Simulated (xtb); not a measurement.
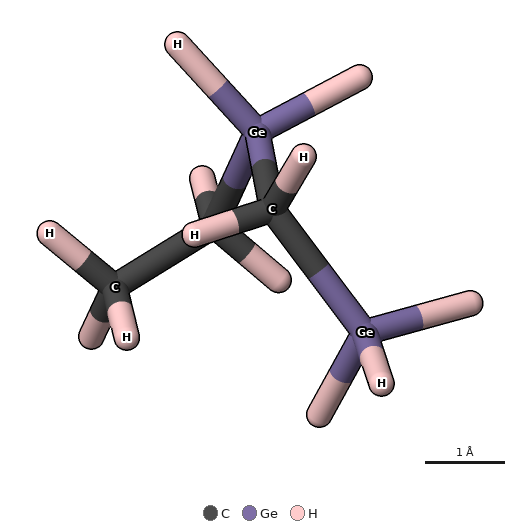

**Figure 1.** The structure (stick view, seen at a tilt). Sticks mark near contacts.

Energy and gradient calculation, with input and output: C3H12Ge2

- system: C3H12Ge2
- method: GFN2-xTB (xtb 6.7.1)

The geometry was optimised with GFN2-xTB.

**The program's output**
```
* xtb version 6.7.1
   ID    Z sym.   atoms
    1    6 C      1, 2, 4
    2   32 Ge     3, 5
    3    1 H      6-17

           -------------------------------------------------
          |                Calculation Setup                |
           -------------------------------------------------

          program call               : xtb start.xyz --grad --chrg 0 --acc 0.1
          coordinate file            : start.xyz
          omp threads                :                     1

           -------------------------------------------------
          |                 G F N 2 - x T B                 |
           -------------------------------------------------

      * Hamiltonian:
        H0-scaling (s, p, d)           1.850000    2.230000    2.230000
        zeta-weighting                 0.500000
      * Dispersion:
        s8                             2.700000
        a1                             0.520000
        a2                             5.000000
        s9                             5.000000
      * Repulsion:
        kExp                           1.500000    1.000000
        rExp                           1.000000
      * Coulomb:
        alpha                          2.000000
        third order                    shell-resolved
        anisotropic                    true
        a3                             3.000000
        a5                             4.000000
        cn-shift                       1.200000
        cn-exp                         4.000000
        max-rad                        5.000000

          ...................................................
          :                      SETUP                      :
          :.................................................:
          :  # basis functions                  44          :
          :  # atomic orbitals                  42          :
          :  # shells                           24          :
          :  # electrons                        32          :
          :  max. iterations                   250          :
          :  Hamiltonian                  GFN2-xTB          :
          :  restarted?                      false          :
          :  GBSA solvation                  false          :
          :  PC potential                    false          :
          :  electronic temp.          300.0000000     K    :
          :  accuracy                    0.1000000          :
          :  -> integral cutoff          0.3500000E+02      :
          :  -> integral neglect         0.1000000E-08      :
          :  -> SCF convergence          0.1000000E-06 Eh   :
          :  -> wf. convergence          0.1000000E-04 e    :
          :  Broyden damping             0.4000000          :
          :  net charge                          0          :
          :  unpaired electrons                  0          :
          ...................................................

 iter      E             dE          RMSdq      gap      omega  full diag
   1    -16.4339035 -0.164339E+02  0.426E+00    6.99       0.0  T
   2    -16.4537201 -0.198166E-01  0.524E+00    7.91       1.0  T
   3    -16.5380741 -0.843541E-01  0.322E+00    7.83       1.0  T
   4    -16.5182074  0.198668E-01  0.221E+00    7.65       1.0  T
   5    -16.5409819 -0.227745E-01  0.694E-01    7.81       1.0  T
   6    -16.5435849 -0.260297E-02  0.141E-01    7.70       1.0  T
   7    -16.5436020 -0.170848E-04  0.442E-02    7.68       1.0  T
   8    -16.5436067 -0.470597E-05  0.268E-02    7.68       1.0  T
   9    -16.5436075 -0.863413E-06  0.186E-02    7.68       1.3  T
  10    -16.5436082 -0.628555E-06  0.334E-03    7.68       7.3  T
  11    -16.5436082 -0.374396E-07  0.129E-03    7.68      18.8  T
  12    -16.5436082 -0.274907E-08  0.252E-04    7.68      96.2  T
  13    -16.5436082 -0.123954E-10  0.166E-04    7.68     146.5  T
  14    -16.5436082 -0.325890E-10  0.358E-05    7.68     676.7  T
  15    -16.5436082 -0.170530E-11  0.730E-06    7.68    3320.7  T

   *** convergence criteria satisfied after 15 iterations ***

         #    Occupation            Energy/Eh            Energy/eV
      -------------------------------------------------------------
         1        2.0000           -0.6356224             -17.2962
       ...           ...                  ...                  ...
        10        2.0000           -0.4517718             -12.2933
        11        2.0000           -0.4410329             -12.0011
        12        2.0000           -0.4364730             -11.8770
        13        2.0000           -0.4350210             -11.8375
        14        2.0000           -0.4264051             -11.6031
        15        2.0000           -0.4106238             -11.1736
        16        2.0000           -0.4058073             -11.0426 (HOMO)
        17                         -0.1234771              -3.3600 (LUMO)
        18                         -0.1183173              -3.2196
        19                         -0.1098123              -2.9881
        20                         -0.0897406              -2.4420
        21                         -0.0729101              -1.9840
       ...                                ...                  ...
        42                          1.4268534              38.8267
      -------------------------------------------------------------
                  HL-Gap            0.2823302 Eh            7.6826 eV
             Fermi-level           -0.2646422 Eh           -7.2013 eV

 SCC (total)                   0 d,  0 h,  0 min,  0.013 sec
 SCC setup                      ...        0 min,  0.000 sec (  1.026%)
 Dispersion                     ...        0 min,  0.000 sec (  0.606%)
 classical contributions        ...        0 min,  0.000 sec (  0.196%)
 integral evaluation            ...        0 min,  0.002 sec ( 12.244%)
 iterations                     ...        0 min,  0.007 sec ( 57.353%)
 molecular gradient             ...        0 min,  0.004 sec ( 27.550%)
 printout                       ...        0 min,  0.000 sec (  0.955%)

         :::::::::::::::::::::::::::::::::::::::::::::::::::::
         ::                     SUMMARY                     ::
         :::::::::::::::::::::::::::::::::::::::::::::::::::::
         :: total energy             -16.360195961290 Eh    ::
         :: gradient norm              0.000026871870 Eh/a0 ::
         :: HOMO-LUMO gap              7.682596069653 eV    ::
         ::.................................................::
         :: SCC energy               -16.543557734548 Eh    ::
         :: -> isotropic ES           -0.000880765706 Eh    ::
         :: -> anisotropic ES          0.003479476003 Eh    ::
         :: -> anisotropic XC          0.008135821833 Eh    ::
         :: -> dispersion             -0.011364827423 Eh    ::
         :: repulsion energy           0.183361773258 Eh    ::
         :: add. restraining           0.000000000000 Eh    ::
         :: total charge              -0.000000000000 e     ::
         :::::::::::::::::::::::::::::::::::::::::::::::::::::

           -------------------------------------------------
          |                Property Printout                |
           -------------------------------------------------

    * Orbital Energies and Occupations

         #    Occupation            Energy/Eh            Energy/eV
      -------------------------------------------------------------
         1        2.0000           -0.6356224             -17.2962
       ...           ...                  ...                  ...
         4        2.0000           -0.5664566             -15.4141
         5        2.0000           -0.5547397             -15.0952
         6        2.0000           -0.5031409             -13.6912
         7        2.0000           -0.4913746             -13.3710
         8        2.0000           -0.4788170             -13.0293
         9        2.0000           -0.4650264             -12.6540
        10        2.0000           -0.4517718             -12.2933
        11        2.0000           -0.4410329             -12.0011
        12        2.0000           -0.4364730             -11.8770
        13        2.0000           -0.4350210             -11.8375
        14        2.0000           -0.4264051             -11.6031
        15        2.0000           -0.4106238             -11.1736
        16        2.0000           -0.4058073             -11.0426 (HOMO)
        17                         -0.1234771              -3.3600 (LUMO)
        18                         -0.1183173              -3.2196
        19                         -0.1098123              -2.9881
        20                         -0.0897406              -2.4420
        21                         -0.0729101              -1.9840
        22                         -0.0437155              -1.1896
        23                         -0.0237921              -0.6474
        24                          0.0344262               0.9368
        25                          0.0400763               1.0905
        26                          0.0583895               1.5889
        27                          0.0786306               2.1396
       ...                                ...                  ...
        42                          1.4268534              38.8267
      -------------------------------------------------------------
                  HL-Gap            0.2823302 Eh            7.6826 eV
             Fermi-level           -0.2646422 Eh           -7.2013 eV

     #   Z          covCN         q      C6AA      α(0)
     1   6 C        3.769    -0.094    22.324     6.734
     2   6 C        3.709    -0.093    22.418     6.767
     3  32 Ge       3.748     0.129   169.129    23.345
     4   6 C        3.623    -0.137    23.627     7.006
     5  32 Ge       3.791     0.103   169.622    23.375
     6   1 H        0.925     0.031     2.568     2.506
     7   1 H        0.925     0.036     2.509     2.477
     8   1 H        0.925     0.036     2.508     2.477
     9   1 H        0.924     0.034     2.528     2.486
    10   1 H        0.924     0.036     2.497     2.471
    11   1 H        0.936    -0.032     3.677     2.998
    12   1 H        0.935    -0.035     3.739     3.023
    13   1 H        0.925     0.039     2.457     2.451
    14   1 H        0.925     0.038     2.482     2.464
    15   1 H        0.938    -0.034     3.715     3.014
    16   1 H        0.939    -0.030     3.626     2.977
    17   1 H        0.939    -0.029     3.601     2.967

 Mol. C6AA /au·bohr⁶  :       3691.071642
 Mol. C8AA /au·bohr⁸  :     157580.625448
 Mol. α(0) /au        :         99.536722

Wiberg/Mayer (AO) data.
largest (>0.10) Wiberg bond orders for each atom

 ---------------------------------------------------------------------------
     #   Z sym  total        # sym  WBO       # sym  WBO       # sym  WBO
 ---------------------------------------------------------------------------
     1   6 C    3.997 --     2 C    1.026     6 H    0.985     7 H    0.984
                             8 H    0.981
     2   6 C    3.992 --     1 C    1.026     9 H    0.965    10 H    0.964
                             3 Ge   0.885
     3  32 Ge   3.549 --     2 C    0.885     4 C    0.882    11 H    0.852
                            12 H    0.844
     4   6 C    3.984 --    14 H    0.953    13 H    0.953     5 Ge   0.915
                             3 Ge   0.882
     5  32 Ge   3.555 --     4 C    0.915    17 H    0.869    16 H    0.867
                            15 H    0.859
     6   1 H    0.999 --     1 C    0.985
     7   1 H    0.999 --     1 C    0.984
     8   1 H    0.999 --     1 C    0.981
     9   1 H    0.999 --     2 C    0.965
    10   1 H    0.999 --     2 C    0.964
    11   1 H    0.999 --     3 Ge   0.852
    12   1 H    0.996 --     3 Ge   0.844
    13   1 H    0.998 --     4 C    0.953
    14   1 H    0.999 --     4 C    0.953
    15   1 H    0.996 --     5 Ge   0.859
    16   1 H    0.999 --     5 Ge   0.867
    17   1 H    0.999 --     5 Ge   0.869
 ---------------------------------------------------------------------------

Topologies differ in total number of bonds
Writing topology from bond orders to xtbtopo.mol

molecular dipole:
                 x           y           z       tot (Debye)
 q only:       -0.079       0.017       0.131
   full:       -0.276      -0.005       0.166       0.818
molecular quadrupole (traceless):
                xx          xy          yy          xz          yz          zz
 q only:        0.259       0.062       0.580      -0.199       0.378      -0.838
  q+dip:        0.721       0.545       3.051      -1.956       2.149      -3.772
   full:        0.113       0.246       2.451      -1.437       2.180      -2.564

           -------------------------------------------------
          | TOTAL ENERGY              -16.360195961290 Eh   |
          | GRADIENT NORM               0.000026871870 Eh/α |
          | HOMO-LUMO GAP               7.682596069653 eV   |
           -------------------------------------------------

------------------------------------------------------------------------
------------------------------------------------------------------------
 total:
 *  cpu-time:     0 d,  0 h,  0 min,  0.024 sec
 * ratio c/w:     1.000 speedup
 SCF:
 *  cpu-time:     0 d,  0 h,  0 min,  0.013 sec
 * ratio c/w:     1.000 speedup
```

**Standard error**
```
normal termination of xtb
```

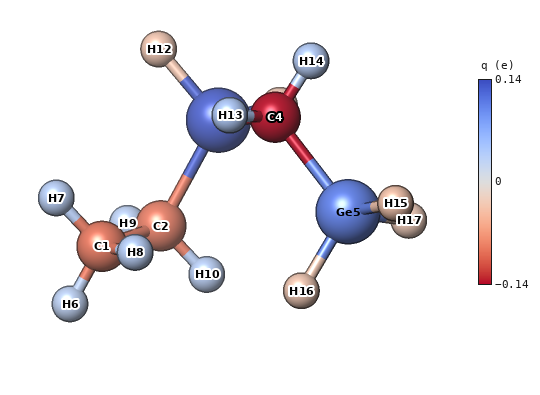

**Figure 2.** Mulliken charges, as the colour of each atom (ball-and-stick view, seen at a tilt; atoms are numbered from 1 in the order of the input). By element: C −0.14 to −0.09, Ge +0.10 to +0.13 and H −0.03 to +0.04 e.

This output came from the following input.

**Input file (start.xyz)**
```
17
start
C     -1.55459100     0.73440600     1.33011700
C     -0.07135000     1.07453400     1.28672500
Ge     1.05180000    -0.50101100     0.86993800
C      0.47969700    -1.38659200    -0.80158100
Ge     0.36340000    -0.14392200    -2.31417400
H     -2.14931200     1.61038800     1.58473700
H     -1.74787600    -0.03816600     2.07323700
H     -1.89096000     0.36624500     0.36096600
H      0.23936900     1.49406700     2.24513400
H      0.10883500     1.84145500     0.53018000
H      2.49978900    -0.09433500     0.75976400
H      0.99231300    -1.51361300     1.99295600
H     -0.49029100    -1.85908900    -0.64609200
H      1.18499100    -2.18123300    -1.04392200
H      0.04801000    -0.87483400    -3.58526500
H     -0.70993200     0.87896600    -2.11870200
H      1.64610900     0.59271300    -2.52403000
```

Launched with:
```bash
xtb start.xyz --grad --chrg 0 --acc 0.1 | tee out.txt
```

**Key numbers**

```tsv
quantity	value
outcome	converged
electrons treated	32
total energy	−16.360196 hartree
dispersion energy	−0.011365 hartree
basis functions	44
largest force	0.001 eV/Å
HOMO	−11.04 eV
LUMO	−3.36 eV
dipole moment	0.82 D
hardware	1 thread of Intel Xeon @ 2.70GHz, 189 GiB of memory available, shared host
peak memory	0.071 GiB
```

**Notes**

Settings chosen away from the usual ones: method = gfn2-xtb; task = gradient; x = {"accuracy": 0.1}; geo = {"prev": "A"}.
